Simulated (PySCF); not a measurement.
## NMR shielding calculation, with input and output: Si₅H₁₂

- system: Si₅H₁₂, SMILES [SiH3][SiH2][SiH2][SiH2][SiH3]
- method: GIAO WP04/pcSseg-1 NMR shielding, non-relativistic, IEF-PCM chloroform (PySCF 2.14.0)

The geometry comes from this level: PBE0-D3(BJ)/def2-SVP. Figures and captions count atoms from 1; the log counts them from 0 in places.

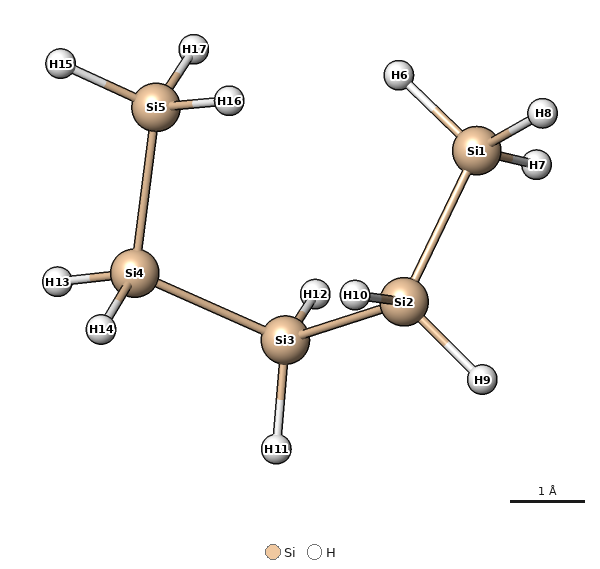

The structure (ball-and-stick view, seen at a tilt; atoms are numbered from 1 in the order of the input).

### Input
```
{"job": {"xc": "WP04", "basis": "pcSseg-1", "solvent": "chloroform", "kind": "nmr", "pop": false}, "charge": 0, "multiplicity": 1}
Si     2.426499     1.068683    -0.128638
Si     1.562183    -0.954897     0.681943
Si    -0.094403    -1.694696    -0.811569
Si    -2.141378    -0.807384    -0.089059
Si    -1.928676     1.498361     0.286131
H      1.312945     2.015368    -0.448450
H      3.186827     0.792123    -1.387256
H      3.342667     1.713888     0.862709
H      2.671420    -1.952652     0.799946
H      0.955096    -0.761793     2.036990
H     -0.158919    -3.189289    -0.865837
H      0.222372    -1.184201    -2.184471
H     -3.230340    -1.068051    -1.082866
H     -2.508569    -1.469469     1.203708
H     -3.226044     2.079943     0.749017
H     -0.892073     1.736071     1.338008
H     -1.506606     2.190024    -0.970215
```

The first line tells a small driver script what to run in PySCF; the rest is the geometry in Å.

Run on 1 CPU thread, shared host.

Launched with:
```bash
OMP_NUM_THREADS=1 python <driver script> task.json out
```

### Log
```
coarse grid: 15560 points
cycle   1  E = -1471.2952630453  dE = -4.996e-01  |g| = 2.948e-01  |ddm| = 3.629e+00
cycle   2  E = -1471.3074626059  dE = -1.220e-02  |g| = 1.193e-01  |ddm| = 5.262e-01
cycle   3  E = -1471.3088294531  dE = -1.367e-03  |g| = 9.934e-03  |ddm| = 1.181e-01
cycle   4  E = -1471.3088506066  dE = -2.115e-05  |g| = 3.701e-03  |ddm| = 2.251e-02
cycle   5  E = -1471.3088552677  dE = -4.661e-06  |g| = 1.063e-03  |ddm| = 7.514e-03
final grid: 124096 points
cycle   6  E = -1471.3356079257  dE = -9.504e-06  |g| = 2.382e-03  |ddm| = 2.318e-02
cycle   7  E = -1471.3356082007  dE = -2.750e-07  |g| = 1.646e-03  |ddm| = 4.491e-03
cycle   8  E = -1471.3356087545  dE = -5.538e-07  |g| = 2.163e-04  |ddm| = 2.215e-03
cycle   9  E = -1471.3356087691  dE = -1.467e-08  |g| = 2.440e-05  |ddm| = 3.480e-04
cycle  10  E = -1471.3356087693  dE = -1.683e-10  |g| = 1.016e-05  |ddm| = 5.745e-05
```

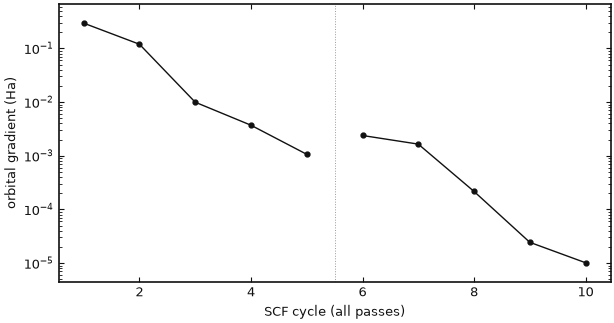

Convergence of the self-consistent field: orbital gradient against the SCF cycle. The dotted line marks the change from a coarse to the final integration grid. The first 5 cycles use a coarse grid, the final grid takes over at cycle 6, and the field converges after 10 cycles in all.

```
converged SCF energy = -1471.3356087693

GIAO shielding tensors (ppm)
atom      isotropic    diamagn.    paramagn.     s11        s22        s33       span
  0 Si     422.148     882.956    -460.808    413.787    416.075    436.583     22.796
  1 Si     429.336     884.900    -455.564    419.640    432.906    435.460     15.820
  2 Si     427.315     884.875    -457.560    417.511    430.586    433.849     16.338
  3 Si     426.805     884.227    -457.422    419.533    427.763    433.117     13.584
  4 Si     423.008     883.195    -460.186    416.938    421.053    431.034     14.096
  5 H       28.542      32.763      -4.221     24.701     28.303     32.622      7.921
  6 H       28.557      30.181      -1.624     25.614     26.569     33.488      7.873
  7 H       28.367      29.359      -0.992     25.413     25.806     33.882      8.469
  8 H       28.548      30.044      -1.496     25.216     26.112     34.316      9.100
  9 H       28.731      32.525      -3.793     25.583     27.629     32.983      7.400
 10 H       28.363      30.152      -1.789     24.919     25.994     34.176      9.256
 11 H       28.708      32.237      -3.528     25.845     26.980     33.299      7.454
 12 H       28.503      29.732      -1.229     25.182     26.069     34.258      9.076
 13 H       28.676      30.902      -2.226     25.815     26.505     33.706      7.891
 14 H       28.383      29.092      -0.709     25.172     25.957     34.018      8.846
 15 H       28.575      32.791      -4.216     25.228     28.481     32.016      6.788
 16 H       28.537      31.590      -3.053     25.530     27.353     32.729      7.199
```

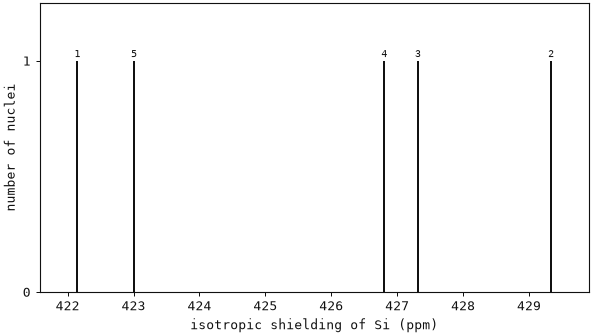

Isotropic shieldings of the silicon nuclei in this fixed geometry, labelled by atom number; shielding grows to the right, so chemical shift grows to the left. The least shielded is Si1 (422.1 ppm), the most shielded Si2 (429.3 ppm).

### Key numbers

```csv
quantity,value
outcome,converged
total energy,−1471.335609 hartree
HOMO,−8.79 eV
LUMO,−1.96 eV
dipole moment,0.21 D
"isotropic shielding, Si",422.1 to 429.3 ppm
"isotropic shielding, H",28.4 to 28.7 ppm
wall time,20 s
peak memory,1.1 GiB
```

Hardware used: one thread of Arm Neoverse V1. The machine was shared with other jobs.
